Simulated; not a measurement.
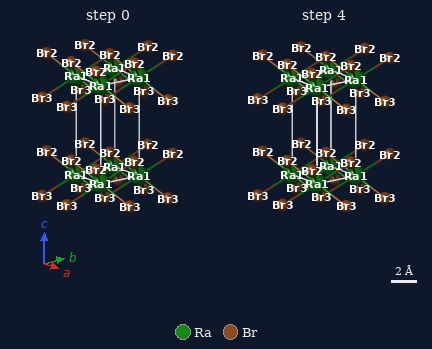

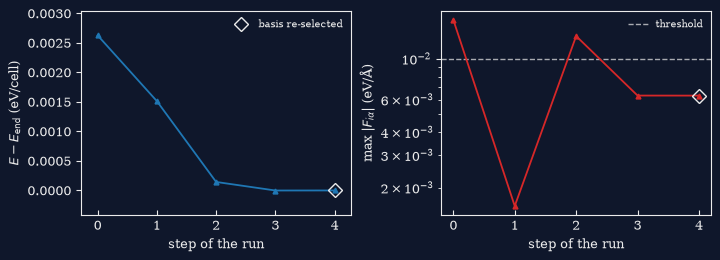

First and last geometry of a relaxation of crystalline RaBr₂ (built on the CdI2 type) (coarse preliminary run), with the history of the run. The picture is a ball-and-stick view of the cell of the calculation, seen slightly off an axis.

Case: volume 59.498 Å^3/atom.

Level of theory: DFT PBE, scalar-relativistic, plane waves, PAW. (plane-wave cutoff 600 eV; k-point mesh 4 × 4 × 4; occupations gaussian; smearing width 0.05 eV; no spin polarisation; cell relaxed at fixed volume; force threshold 0.01 eV/Å; at most 40 steps)

**Did the run converge, and what did it change?**

It converged. The largest moves relative to the cell, 0.007 Å, are those of Br2 and Br3. Br3 goes along +c. Ra stays in place. The drawn cell changes at constant volume: a = b 5.085 → 5.135 Å (+1.0 %), c 7.971 → 7.815 Å (−2.0 %). Near-neighbour distances that change, for instance: Ra1–Br2 3.333 → 3.341 Å. The space group stays P-3m1 (No. 164). Over 3 accepted moves (4 points after the start) the energy falls by 2.6 meV per cell of the calculation. The largest force component goes from 0.016 to 0.0063 eV/Å. The pressure goes from 0.06 to −0.06 GPa. The SCF was repeated once at an unchanged geometry on a basis and grid sized afresh for the cell, which shifted the energy by less than 0.05 meV per cell of the calculation at most.

Run time: the PBE fixed-volume relaxation behind this (3 atoms in its input) took 28 s of wall time on 2 threads (processor not recorded). The program was a development build.
